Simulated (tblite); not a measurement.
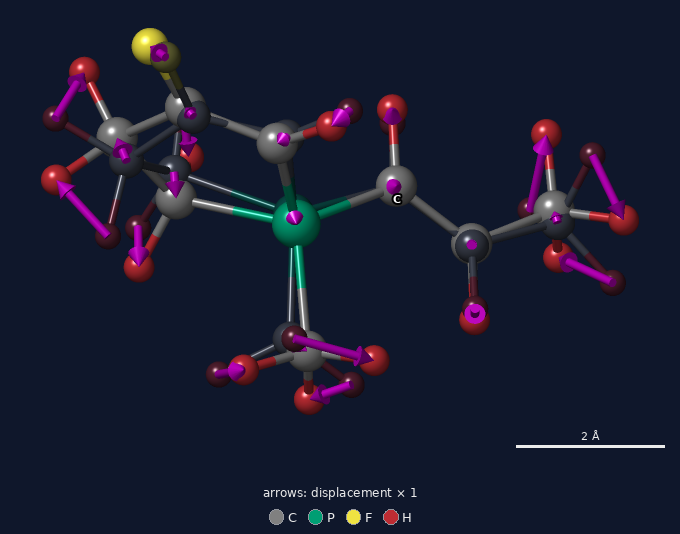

A relaxation of C₈H₁₃FP (charge +1). The starting structure is drawn faded, the final one solid; purple arrows show the displacements, at their true length. The two geometries are superimposed by the best rigid fit.

A ball-and-stick model, seen at a tilt.

Level of theory: GFN2-xTB geometry optimisation, gas phase in tblite. 

### Which element moves most?

Hydrogen: up to 1.27 Å, against 0.42 Å for carbon.

### Describe the change and its energy.

After 173 geometry steps the energy has fallen by 0.791 eV. The atom that moves furthest after the best rigid fit is an H atom (1.27 Å). By element the largest moves are H 1.27 Å, C 0.42 Å, F 0.37 Å, P 0.28 Å. Near-neighbour distances that change, for instance: C–F 1.383 → 1.318 Å, C–C 1.445 → 1.494 Å, C–C 1.497 → 1.537 Å, C–H 1.124 → 1.092 Å. Bond angles that change, for instance: P–C–C 97.0° → 106.4°, F–C–C 125.5° → 116.8°, P–C–H 121.9° → 113.9°. Groups turn about C–P by about 60°, C–C by about 50°, C–C by about 35°.

The GFN2-xTB geometry optimisation behind this (23 atoms in its input) took 1.7 s (wall time) on one thread of Arm Neoverse V1, with a peak memory of 0.18 GiB. The host was shared with other jobs, which can slow a run.
